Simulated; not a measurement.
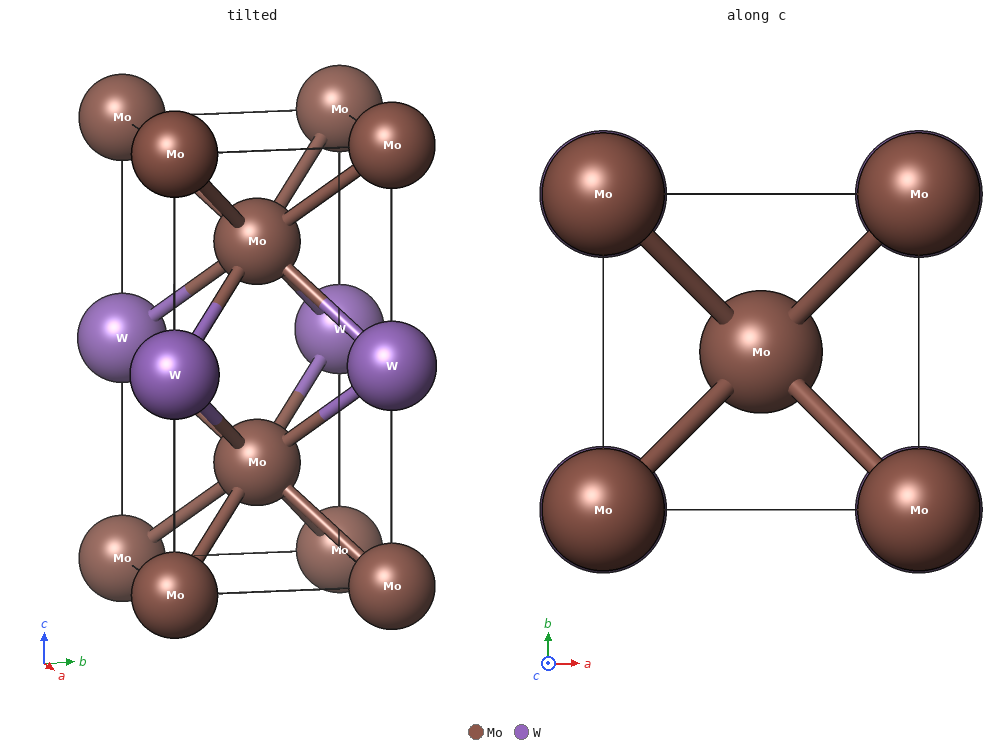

The crystal in a ball-and-stick representation, seen slightly off an axis and along the c axis. The conventional unit cell is outlined; an atom on or near a face, edge or corner is repeated at each equivalent position.

Mo3W, space group P4/mmm (No. 123), a = 3.166 Å, b = 3.166 Å, c = 6.337 Å, α = 90.00°, β = 90.00°, γ = 90.00°. Provenance: a structure type filled with these elements by a generator (whether the compound takes this form wasn't checked). Earlier steps of the study may have refined or changed the cell and positions. It was the input of a calculation with the program.

This one geometry was computed with an electronic-structure code (DFT, plane waves, PAW) at three levels of theory: PBE with spin-orbit coupling, PBE and r2SCAN.

**Which level gives the highest pressure at this volume, and what does that say about its equilibrium volume?**

Highest: PBE with spin-orbit coupling (0.1 GPa) and PBE (0.0 GPa), which points to the largest equilibrium volume. Lowest, with the smallest volume: r2SCAN (-3.0 GPa). Levels within 0.5 GPa of each other can't be told apart.

**How does the band gap change with the level of theory?**

All levels give a metal.

**Collect the results in a table.**

| level | cutoff (eV) | k-mesh of the run's cell | gap (eV) | pressure (GPa) |
| --- | --- | --- | --- | --- |
| PBE with spin-orbit coupling | 420 | 14×14×8 | metal | 0.1 |
| PBE | 420 | 14×14×8 | metal | 0.0 |
| r2SCAN | 500 | 14×14×8 | metal | -3.0 |

Gaps are taken on the k-mesh, the band path or extra points of each run.

Wall-clock times with 4 atoms in the input: PBE single point, 46 s; r2SCAN single point, 62 s; PBE single point with spin-orbit coupling, 1.9 min. They ran on one thread of Intel Xeon 6975P-C (Granite Rapids). Launch command: `dft run input.yaml --threads 1 --pin off --max-ram 3072MiB --backend cpu --events-out ev --progress --plain --runs-dir out`. This isn't a like-for-like benchmark. The hosts were shared with other jobs. The program was a development build.
